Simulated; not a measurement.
## ZnCdTeSe (zincblende [001] superlattice) (Pmm2): band gap by G0W0 on HSE06

Wanted: the gap of ZnCdTeSe (zincblende [001] superlattice) (Pmm2) with a many-body correction, and the time that it takes.

Method: HSE06, then G0W0 on it, plane waves, PAW, in the unnamed code.

The structure was built from a prototype and need not be the compound's stable phase.

## 1. The structure

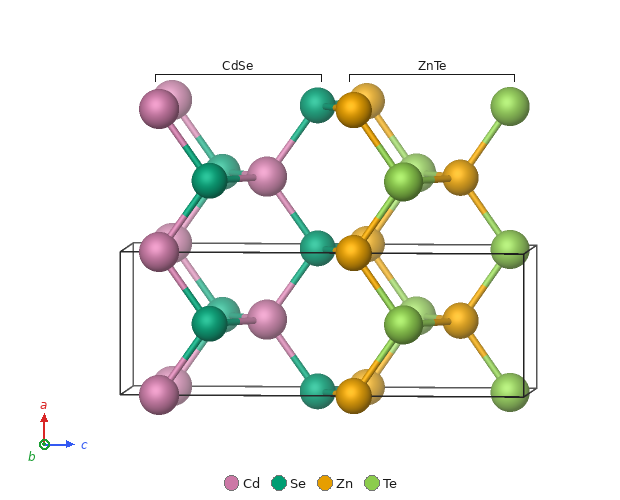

The starting structure, seen from the side, with the c axis across the page (cadmium pink, selenium teal, zinc orange, tellurium green). 2×1×1 cells are drawn. Some periodic images of atoms are drawn too.

The structure was relaxed with LDA. The runs that relaxed it are not among those shown. Spin-orbit coupling is left out unless a step names it. The default PAW set here is soft_2. Its files were made with PBE.

## 2. The starting point: HSE06

HSE06 mixes in a quarter of exact exchange at short range.

This step: DFT, HSE06, plane waves, PAW.

Contents of input.yaml:

```yaml
crystal:
  lattice:
    - [4.250159018, 0.0, 0.0]
    - [0.0, 4.2271697514, 0.0]
    - [0.0, 0.0, 12.0148071608]
  atoms:
    - { symbol: Cd, position: [0.0, 0.0, 0.0708994196] }
    - { symbol: Se, position: [0.5, 0.0, 0.1960476262] }
    - { symbol: Cd, position: [0.5, 0.5, 0.3223792204] }
    - { symbol: Se, position: [0.0, 0.5, 0.448036058] }
    - { symbol: Zn, position: [0.0, 0.0, 0.5535751463] }
    - { symbol: Te, position: [0.5, 0.0, 0.677016734] }
    - { symbol: Zn, position: [0.5, 0.5, 0.8020307332] }
    - { symbol: Te, position: [0.0, 0.5, 0.9250645807] }
kpoints:
  mp_grid: { grid: [4, 4, 2] }
  band_path:
    path:
      - [0.0, 0.0, 0.0]
      - [0.5, 0.0, 0.0]
      - [0.5, 0.5, 0.0]
      - [0.0, 0.5, 0.0]
      - [0.0, 0.0, 0.5]
      - [0.5, 0.0, 0.5]
      - [0.5, 0.5, 0.5]
      - [0.0, 0.5, 0.5]
    npoints: 1
hamiltonian:
  xc: hse06
scf:
  occupations: { method: fixed }
  n_extra_bands: 6
output:
  eigenvalues: true
```

Launch:

```
$ dft run input.yaml --threads 3 --pin off --max-ram 92160MiB --backend cuda --events-out ev --progress --plain --runs-dir out --devices 1 --max-vram 13GiB
```

Numbers of over 12 decimals in the logs are rounded to 6 here.

Log:

```text
scf.n_extra_bands = 6 over 64 filled bands (N_el = 128.0): the run solves 70 bands
GPUs: using 1 of 1 available (devices: 1).
Engine: dft, x86_64-unknown-linux-gnu
Pseudopotentials: kind: paw
Pseudopotential: Cd, paw, valence charge 20, recommended cutoff 420 eV (normal), Cd.paw
Pseudopotential: Se, paw, valence charge 16, recommended cutoff 420 eV (normal), Se.paw
Pseudopotential: Zn, paw, valence charge 12, recommended cutoff 420 eV (normal), Zn.paw
Pseudopotential: Te, paw, valence charge 16, recommended cutoff 420 eV (normal), Te.paw
Functional definition: HSE06
  parameter a = 0.25
  parameter omega = 0.11/bohr
  exchange = pbe_x - a*pbe_x_sr(omega) + a*exact_x_sr(omega)
  correlation = pbe_c
davidson cushion auto → on  (no smearing: the cushion is to keep the highest requested band from converging to the state above it; pin scf.eigensolver.cushion to override)
device memory: the entry about to start is reckoned to put 4.0 GiB on a device that reports 55.6 GiB free (of which the cap on the GPU budget leaves the run 13.0 GiB)
GPU FFT provider: cuFFT
GPU libraries: cuBLAS 13.8.2, cuFFT 12.4.0, cuSOLVER 12.3.4
Crystal: 8 atoms, lattice volume = 215.860 Å³
Basis set: ecut = 420 eV, 4201 PW (Γ)
Bands: 70, of which v1, the nominal top of the filled ones, is band 64 counted from 1 (63 counted from 0)
Symmetry: 4 space group operations
Space group: Pmm2 (ITA 25), of the structure as read, at distance tolerance 6.0e-5 Å
k-points: 18 of 32
Non-local potential: Cd, projectors of the file, l = 0: 3, l = 1: 2, l = 2: 2, l = 3: 1
Non-local potential: Se, projectors of the file, l = 0: 2, l = 1: 2, l = 2: 3, l = 3: 1
Non-local potential: Zn, projectors of the file, l = 0: 2, l = 1: 2, l = 2: 3, l = 3: 1
Non-local potential: Te, projectors of the file, l = 0: 2, l = 1: 2, l = 2: 2, l = 3: 2
PAW form: soft (Blöchl's): semilocal exchange-correlation on the pseudo side does not see the compensation charge
PAW frozen core: Cd, regenerated for the run's functional, and the local potential with it (the file was generated under x = pbe(κ = 0.804, μ = 0.219515), c = pbe(β = 0.066725))
PAW frozen core: Se, regenerated for the run's functional, and the local potential with it (the file was generated under x = pbe(κ = 0.804, μ = 0.219515), c = pbe(β = 0.066725))
PAW frozen core: Zn, regenerated for the run's functional, and the local potential with it (the file was generated under x = pbe(κ = 0.804, μ = 0.219515), c = pbe(β = 0.066725))
PAW frozen core: Te, regenerated for the run's functional, and the local potential with it (the file was generated under x = pbe(κ = 0.804, μ = 0.219515), c = pbe(β = 0.066725))
PAW one-centre angular grid: Cd, 590 points (default); XC on 64 Gauss nodes
PAW one-centre angular grid: Se, 590 points (default); XC on 64 Gauss nodes
PAW one-centre angular grid: Zn, 590 points (default); XC on 64 Gauss nodes
PAW one-centre angular grid: Te, 590 points (default); XC on 64 Gauss nodes
Initial density: superposition of atomic densities (neutral atoms: chi_scale 0, normalization atom), corrected by the library's trained network
Initial wavefunctions: pseudopotential atomic-orbital guess
GPU buffer pool allocated for 72900 grid points (all kernels)
GPU transforms: local potential and band sums: pruned to the plane-wave sphere, on 30×30×81
Functional: x = pbe(κ = 0.804, μ = 0.219515), c = pbe(β = 0.066725), warm-up for x = pbe(κ = 0.804, μ = 0.219515) + 0.25 (exact − pbe) at short range (hse, ω = 0.207870 Å⁻¹), c = pbe(β = 0.066725); HSE06 as pw.x's `hse` composes it (authors' and Libxc's form: `xc: wpbeh`)
SCF iter   1: F=—  HF=-48049.012249 eV  |F-HF|=—  |Δ(HF+E_count)|=         —  Δρ=1.57e-3  dr2=8.18e-3  ethr=1.77e-3  ⟨swp⟩=8.6  Hψ=5393  notcnv=0
preconditioner: auto → none  [insulator: Δε(μ)=0.785 eV  Ē_g=9.898 eV  n_scr=56 (ndim 8)  ℏωp=21.4 eV  f_vac=0.141]
SCF iter   2: F=—  HF=-48049.014195 eV  |F-HF|=—  |Δ(HF+E_count)|=   1.95e-3  Δρ=1.22e-3  dr2=1.45e-2  ethr=6.39e-6  ⟨swp⟩=5.1  Hψ=4347  notcnv=0
SCF iter   3: F=—  HF=-48049.011490 eV  |F-HF|=—  |Δ(HF+E_count)|=   2.70e-3  Δρ=2.96e-4  dr2=1.19e-3  ethr=6.39e-6  ⟨swp⟩=3.9  Hψ=3220  notcnv=0
iter 4 solved again at ethr=2.67e-8 eV; its pass at ethr=9.28e-7 eV (dr2=3.42e-5 eV) is discarded
SCF iter   4: F=-48049.011377 eV  HF=-48049.011340 eV  |F-HF|=3.66e-5  |Δ(HF+E_count)|=   1.50e-4  Δρ=1.62e-4  dr2=3.73e-5  ethr=2.67e-8  ⟨swp⟩=4.0  Hψ=6410  notcnv=0
SCF 1 stopped early in 4 iterations: F = -48049.011377 eV  dr2 = 3.73e-5
  greatest PAW one-centre occupation: 1.000 electrons in one spin orbital (limit 2), on the Cd atom at site 0 (counted from 0), in its partial waves of l = 0
device memory: the entry about to start is reckoned to put 4.8 GiB (of the 4.9 GiB reckoned in all, the device holds 0.1 GiB already) on a device that reports 54.0 GiB free (of which the cap on the GPU budget leaves the run 12.9 GiB)
GPU FFT provider: cuFFT
GPU libraries: cuBLAS 13.8.2, cuFFT 12.4.0, cuSOLVER 12.3.4
Initial density: handed on by an earlier stage of this run
Initial wavefunctions: those handed on with the density
GPU buffer pool allocated for 72900 grid points (all kernels)
GPU transforms: local potential and band sums: pruned to the plane-wave sphere, on 30×30×81
Functional: x = pbe(κ = 0.804, μ = 0.219515) + 0.25 (exact − pbe) at short range (hse, ω = 0.207870 Å⁻¹), c = pbe(β = 0.066725); HSE06 as pw.x's `hse` composes it (authors' and Libxc's form: `xc: wpbeh`)
Exchange kernel: α = 0.2500, screened, ω = 0.2079 Å⁻¹, Wigner–Seitz truncation, v(0) = 1041.7434 eV·Å³, q-mesh 4×4×2, nearest image of the exchange supercell L = 16.91 Å, pair-density grid 20×20×54, without the augmentation charges, whose exchange is taken in its separable form by FFT convolution over the k-point mesh (sized by the pseudopotential files, 30×30×81 at the most), smooth part of the exact exchange by density-matrix convolution in up to 7.17 GiB of GPU memory as planned if the GPU has room (build and FFT work areas not counted)
Frozen-core exchange: fock
SCF iter   1: F=—  HF=-48069.035407 eV  |F-HF|=—  |Δ(HF+E_count)|=         —  Δρ=1.40e-2  dr2=2.29e-1  ethr=2.92e-7  ⟨swp⟩=8.2  Hψ=7160  notcnv=0
preconditioner: auto → none  [insulator: Δε(μ)=1.646 eV  Ē_g=12.004 eV  n_scr=56 (ndim 8)  ℏωp=21.4 eV  f_vac=0.140]
SCF iter   2: F=—  HF=-48068.966167 eV  |F-HF|=—  |Δ(HF+E_count)|=   6.92e-2  Δρ=2.60e-3  dr2=1.98e-2  ethr=2.92e-7  ⟨swp⟩=6.0  Hψ=5628  notcnv=0
SCF iter   3: F=—  HF=-48068.991794 eV  |F-HF|=—  |Δ(HF+E_count)|=   2.56e-2  Δρ=3.31e-3  dr2=1.24e-2  ethr=2.92e-7  ⟨swp⟩=5.0  Hψ=5244  notcnv=0
SCF iter   4: F=—  HF=-48068.990376 eV  |F-HF|=—  |Δ(HF+E_count)|=   1.42e-3  Δρ=1.32e-3  dr2=3.03e-3  ethr=2.92e-7  ⟨swp⟩=4.1  Hψ=4346  notcnv=0
SCF iter   5: F=—  HF=-48068.990983 eV  |F-HF|=—  |Δ(HF+E_count)|=   6.07e-4  Δρ=5.02e-4  dr2=4.81e-3  ethr=2.92e-7  ⟨swp⟩=4.6  Hψ=4039  notcnv=0
SCF iter   6: F=—  HF=-48068.990160 eV  |F-HF|=—  |Δ(HF+E_count)|=   8.23e-4  Δρ=4.58e-5  dr2=1.86e-4  ethr=2.92e-7  ⟨swp⟩=4.3  Hψ=3673  notcnv=0
SCF iter   7: F=—  HF=-48068.993066 eV  |F-HF|=—  |Δ(HF+E_count)|=   2.91e-3  Δρ=5.86e-4  dr2=4.19e-4  ethr=5.68e-9  ⟨swp⟩=5.2  Hψ=5193  notcnv=0
SCF iter   8: F=-48068.992842 eV  HF=-48068.992843 eV  |F-HF|=1.34e-6  |Δ(HF+E_count)|=   2.23e-4  Δρ=2.93e-5  dr2=2.25e-6  ethr=5.68e-9  ⟨swp⟩=5.0  Hψ=4838  notcnv=0
SCF 2 stopped early in 8 iterations: F = -48068.992842 eV  dr2 = 2.25e-6
  greatest PAW one-centre occupation: 1.000 electrons in one spin orbital (limit 2), on the Cd atom at site 2 (counted from 0), in its partial waves of l = 1
hybrid outer 1: dexx = +4.617e-2 eV, tail = 3.26e-4 eV
GPU FFT provider: cuFFT
GPU libraries: cuBLAS 13.8.2, cuFFT 12.4.0, cuSOLVER 12.3.4
GPU buffer pool allocated for 72900 grid points (all kernels)
GPU transforms: local potential and band sums: pruned to the plane-wave sphere, on 30×30×81
Exchange kernel: α = 0.2500, screened, ω = 0.2079 Å⁻¹, Wigner–Seitz truncation, v(0) = 1041.7434 eV·Å³, q-mesh 4×4×2, nearest image of the exchange supercell L = 16.91 Å, pair-density grid 20×20×54, without the augmentation charges, whose exchange is taken in its separable form by FFT convolution over the k-point mesh (sized by the pseudopotential files, 30×30×81 at the most), smooth part of the exact exchange by density-matrix convolution in up to 7.17 GiB of GPU memory as planned if the GPU has room (build and FFT work areas not counted)
Frozen-core exchange: fock
SCF iter   1: F=—  HF=-48068.992421 eV  |F-HF|=—  |Δ(HF+E_count)|=         —  Δρ=4.31e-5  dr2=5.04e-6  ethr=1.27e-6  ⟨swp⟩=3.2  Hψ=2865  notcnv=0
preconditioner: auto → none  [insulator: Δε(μ)=1.701 eV  Ē_g=11.845 eV  n_scr=56 (ndim 8)  ℏωp=21.4 eV  f_vac=0.143]
SCF iter   2: F=—  HF=-48068.992425 eV  |F-HF|=—  |Δ(HF+E_count)|=   4.25e-6  Δρ=2.91e-5  dr2=1.30e-6  ethr=3.59e-9  ⟨swp⟩=4.1  Hψ=4741  notcnv=0
SCF iter   3: F=—  HF=-48068.992425 eV  |F-HF|=—  |Δ(HF+E_count)|=   2.60e-7  Δρ=1.01e-5  dr2=5.14e-7  ethr=6.58e-10  ⟨swp⟩=4.0  Hψ=3474  notcnv=0
SCF iter   4: F=—  HF=-48068.992428 eV  |F-HF|=—  |Δ(HF+E_count)|=   2.90e-6  Δρ=9.22e-6  dr2=2.39e-7  ethr=9.05e-11  ⟨swp⟩=5.9  Hψ=4756  notcnv=0
SCF iter   5: F=-48068.992428 eV  HF=-48068.992428 eV  |F-HF|=7.81e-8  |Δ(HF+E_count)|=   4.56e-8  Δρ=2.21e-6  dr2=8.48e-8  ethr=9.05e-11  ⟨swp⟩=4.0  Hψ=3454  notcnv=0
SCF 3 converged in 5 iterations: F = -48068.992428 eV  dr2 = 8.48e-8
  greatest PAW one-centre occupation: 1.001 electrons in one spin orbital (limit 2), on the Cd atom at site 2 (counted from 0), in its partial waves of l = 1
hybrid outer 2: dexx = +3.513e-6 eV, tail = 3.35e-7 eV, Δε = 3.34e-3 eV (about 1.73e-4 eV left of the loop's levels)
the search or the solves at the SCF's close seem to have found levels that the self-consistency loop had missed (the run counts 2). By its estimate they hold under 1e-12 electrons; where the run keeps them, the occupations were computed again with them
device memory: the entry about to start is reckoned to put 1.5 GiB on a device that reports 51.1 GiB free (of which the cap on the GPU budget leaves the run 13.0 GiB)
NSCF: frozen V_eff on 8 k-points
hybrid SCF converged: 2 outer / 13 inner (+4 warm-up), last move |dexx| = 3.51e-6 eV, tail = 3.35e-7 eV
Stability not checked: this state was not tested for a lower state beside it, because the functional holds exact exchange (a hybrid, or Hartree-Fock), whose exchange loop this test does not read (fock_operator; see scf.lower_state_search)
Free energy (F): -48068.992428 eV
Frozen-core exchange: fock
Harris-Foulkes:  -48068.992428 eV  (|F-HF|=7.81e-8)
Internal energy: -48068.992428 eV  (E = F + TS)
E sigma→0 (E₀):  -48068.992428 eV
Fermi energy:    7.580595 eV
--- Per-component energies (eV) ---
  E_band       = -2587.526098
  E_kinetic    = 1874.977384
  E_local      = -19712.197985  (includes V_loc(G=0)·N_el)
  E_nonlocal   = -510.883263
  E_hartree    = 9637.388980
  E_xc         = -868.840051
  E_vxc        = -761.024946  (∫ρ·V_xc dr)
  E_exx        = -487.755141  (= α·E_x^exact, valence–valence)
  E_paw        = -24725.926673  (= ΣΔE_a)
  E_vpaw       = -1777.674379  (= ΣTr[D̂ρ^β])
  E_aug_tail   = -0.002168  (compensation charges beyond the density's cutoff)
  E_ewald      = -13273.327456
  E_core_change = -2.426055  (= ΣΔE_core)
  E_smearing   = -0.000000  (= −TS)
  E_closure    = 0.000000  (closes the sum)
  Σ components = -48068.992428   (vs F -48068.992428, Δ=1.46e-11)
--- Band table (eV; the first three rows and the last of 18) ---
  k-point 0: bands = [... 60 lower, 6.1173, 7.2901, 7.4145, 7.5806, 9.2816, 10.6543, 10.9585, 11.6702, ... 2 higher]
  k-point 1: bands = [... 60 lower, 6.5525, 6.6360, 7.1616, 7.4157, 10.3063, 10.4943, 10.9494, 11.2364, ... 2 higher]
  k-point 2: bands = [... 60 lower, 6.0845, 6.2373, 6.5912, 7.2051, 10.7468, 11.2417, 11.2865, 11.5494, ... 2 higher]
  k-point 17: bands = [... 60 lower, 4.8663, 4.8933, 4.9306, 5.0666, 11.5099, 11.5112, 11.6257, 11.7476, ... 2 higher]
```

Wall time 46 s (1 × NVIDIA H100 80GB HBM3 (shared by 6 runs) with 3 threads of AMD EPYC 7R13 (Zen 3), shared host); peak memory 1.7 GiB.

This step gave:

| Item | Value |
| --- | --- |
| gap | 1.701 eV |
| valence top at | Γ |
| conduction bottom at | Γ |
| least direct gap | 1.701 eV |
| exact-exchange fraction | 0.25 |

Over mesh and listed points the gap is 1.701 eV, direct, at k = Γ.

[end of part 1 of 2]

[Paths, hosts, dates, memory and timing lines, banners, echoed tables and standing remarks are left out of the program output.]

[Logs are printed without paths, hosts, clocks, repeated set-up lines and the standing remarks that a program may print on its own settings, such as how far it seeks lower states.]

[Runs of the session that timed out or met a known fault of the program may be left out.]

[Cells called generated may have been cut or substituted from an entry of the Crystallography Open Database or the Materials Project.]

[Hosts, paths, dates, database ids (printed as entryN), source tags and the programs' standing remarks are cut or masked in the printed files.]

[Where an RPA ε∞ is given, it is that of the G0W0 mesh and is not shown converged in it. Names of k-points follow the symmetry that the program found, which can be lower than the space group named. Band edges on a path are those of the sampled points; other points can move an edge, and change direct to indirect where valleys lie close.]

[Hybrid gaps are those of their k-mesh and are not shown converged in it.]
